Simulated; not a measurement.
## Strength of the C–C bond: C6H12O → C4H9 + C2H3O

Gas-phase species: C6H12O (hexanal) `CCCCCC=O`, singlet; C4H9 (1-butyl radical) `[CH2]CCC`, doublet; C2H3O (vinyloxy radical) `C=C[O]`, doublet. The bond broken is the one whose loss leaves C4H9 `[CH2]CCC`, relaxed to its own shape; its unpaired electron may spread away from that site.

Shapes, held fixed at every level: PBE0-D4/def2-TZVP. Flexible molecules stand in one conformer, not always the lowest. Programs: an electronic-structure code. Electronic energies: no zero-point or thermal term.

```tsv
level	kind	ΔE (kJ/mol)
HF/def2-TZVPP	Hartree–Fock	+220.6
SPW92/def2-TZVPP	LDA	+419.8
PBE-D4/def2-TZVPP	GGA	+351.4
B3LYP-D4/def2-TZVPP	global hybrid	+335.9
PBE0-D4/def2-TZVPP	global hybrid	+350.8
wB97M-V/def2-TZVPP	range-separated hybrid	+364.5
B2PLYP/def2-TZVPP	double hybrid	+345.9
```

B2PLYP/def2-TZVPP gives ΔE = +345.9 kJ/mol; the levels span +220.6 to +419.8. The median of the levels is +350.8. Hartree–Fock misses the correlation of the pair that is broken and comes out low. No measured value is set beside it here. Spin contamination: C2H3O (⟨S²⟩ up to 0.92). Open shells run unrestricted.

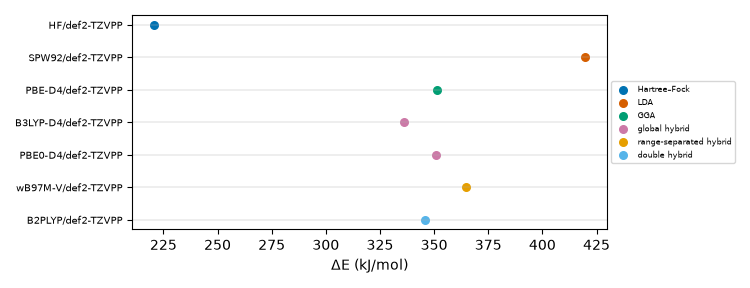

The values of the table, level by level.

Time and hardware: 23 timed runs behind this (inputs of 6 to 19 atoms) needed 1.7 s to 2.7 min of wall time each (median 4 s), on 2 to 4 threads of AMD EPYC 7R13 or Arm Neoverse V1 (where recorded), plus one NVIDIA H100 GPU for 7 of the runs. Some hosts and some GPUs were shared, so the times are rough. The program was a development build.
